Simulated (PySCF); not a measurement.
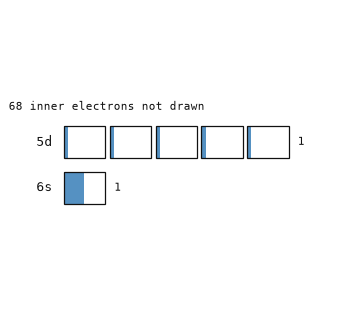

The outer shells of the nominal configuration: a box for each of the 2l + 1 orbitals, shaded by the share of the shell that is filled, with the electron count at the right.

# Atomic calculation, with input and output: Hf²⁺

System: Hf²⁺, configuration 1s2 2s2 2p6 3s2 3p6 3d10 4s2 4p6 4d10 4f14 5s2 5p6 5d1 6s1, multiplicity 3.
Method: unrestricted HF, ANO-RCC-VTZP, spin-free X2C-1e, Gaussian nucleus (PySCF).

Summary:

- outcome: converged
- total energy: −15072.1812 hartree
- ⟨S²⟩: 2.003
- ⟨L²⟩: 6.10
- SCF iterations: 12
- hardware: 1 CPU thread, shared host
- CPU time: 2.2 s (integrals apart)

Notes:

Radii and densities are those of the two-component orbitals, without the picture-change correction, so the innermost s shells come out slightly too small (about 1 % for 1s near Z = 40, more for heavier atoms). This is not the ground configuration of the species.

The input:
```python
from pyscf import gto, scf, dft, mp, cc
import basis_set_exchange as bse
mol = gto.M(atom="Hf 0 0 0", charge=2, spin=2, symmetry="D2h",
            basis=gto.basis.parse(bse.get_basis("ANO-RCC-VTZP", elements=["Hf"], fmt="nwchem")),
            nucmod="G")
mf = scf.UHF(mol).sfx2c1e()
mf.irrep_nelec = {'Ag': (10, 9), 'B1g': (3, 2), 'B2g': (2, 2), 'B3g': (2, 2), 'Au': (1, 1), 'B1u': (6, 6), 'B2u': (6, 6), 'B3u': (6, 6)}
mf.kernel()
```

The script is an equivalent of what the driver set up; the driver started from orbitals of its own, so the log can be shorter than this script's would be, and it computed the properties (radii, ⟨L²⟩, response) afterwards. It held the occupations shell by shell, which the script's counts by irreducible representation don't always enforce.

Output (extracts):
```
damping factor = 0
level_shift factor = 0
DIIS = <class 'pyscf.scf.diis.CDIIS'>
diis_start_cycle = 1
diis_space = 10
diis_damp = 0
SCF conv_tol = 1e-09
SCF conv_tol_grad = None
number electrons alpha = 36  beta = 34
cycle= 1 E= -15072.1811478533  delta_E= -0.00312  |g|= 0.0202  |ddm|= 0.041
cycle= 2 E= -15072.1812922241  delta_E= -0.000144  |g|= 0.00518  |ddm|= 0.0103
cycle= 3 E= -15072.1813150586  delta_E= -2.28e-05  |g|= 0.002  |ddm|= 0.00771
cycle= 4 E= -15072.1813224758  delta_E= -7.42e-06  |g|= 0.00157  |ddm|= 0.004
cycle= 5 E= -15072.1813322183  delta_E= -9.74e-06  |g|= 0.00144  |ddm|= 0.00524
cycle= 6 E= -15072.1813209785  delta_E= 1.12e-05  |g|= 0.00139  |ddm|= 0.0061
cycle= 7 E= -15072.181164422  delta_E= 0.000157  |g|= 0.00196  |ddm|= 0.147
cycle= 8 E= -15072.1811643096  delta_E= 1.12e-07  |g|= 0.002  |ddm|= 0.000227
cycle= 9 E= -15072.1811624954  delta_E= 1.81e-06  |g|= 0.00105  |ddm|= 0.0186
cycle= 10 E= -15072.181162776  delta_E= -2.81e-07  |g|= 3.46e-05  |ddm|= 0.00662
cycle= 11 E= -15072.1811627666  delta_E= 9.38e-09  |g|= 2.14e-05  |ddm|= 0.00133
cycle= 12 E= -15072.1811627668  delta_E= -1.58e-10  |g|= 7.96e-07  |ddm|= 2.37e-05
converged SCF energy = -15072.1811627668  <S^2> = 2.0029985  2S+1 = 3.0019984
```

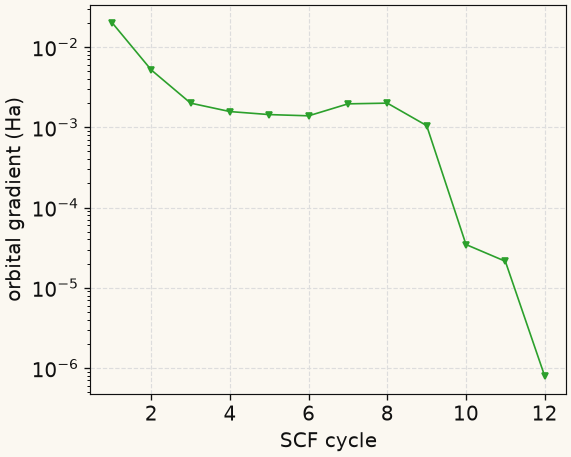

Convergence: orbital gradient against the SCF cycle. The residual falls almost steadily, with no more than small rises or pauses. It goes from 0.020 to 8.0×10⁻⁷ in 12 steps.

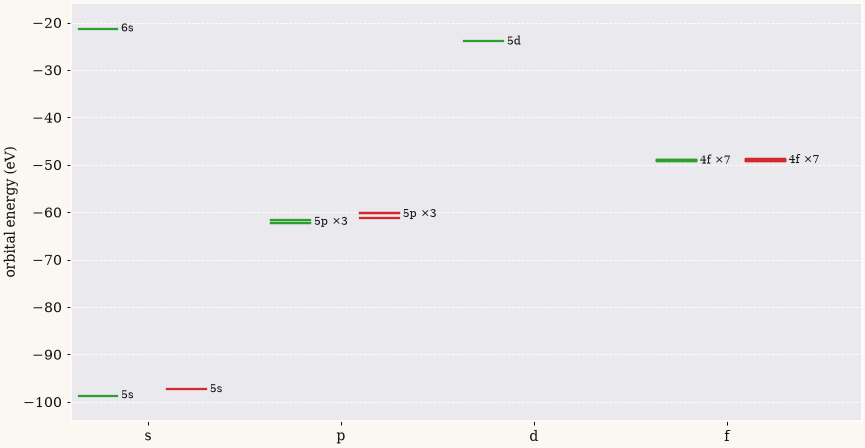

Orbital energies of the mean field, from the top down to −98.7 eV, by angular momentum, α spin at the left of each column and β at the right; ×n counts the orbitals under one label. The highest filled orbital is 6s α at −21.3 eV, the lowest empty one d α at −13.1 eV.

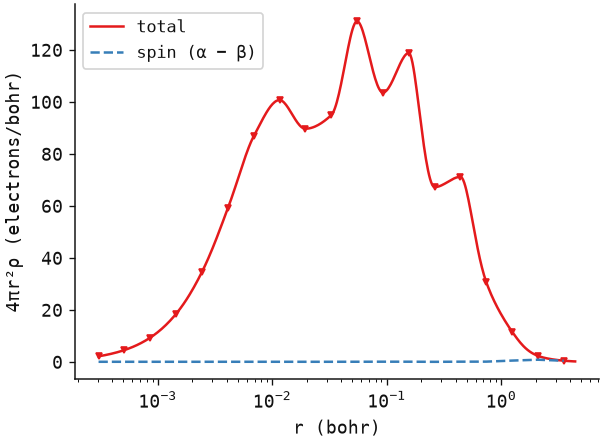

Spherically averaged radial density 4πr²ρ of the mean field and its spin part; markers are the stored points, which are sparse, and the line is a monotone interpolation between them. The largest stored value is 131 electrons/bohr at r = 0.055 bohr. Root-mean-square radii of the shells: 4d 0.578, 4f 0.743, 5s 1.22, 5p 1.42, 5d 2.20, 6s 3.27 bohr.
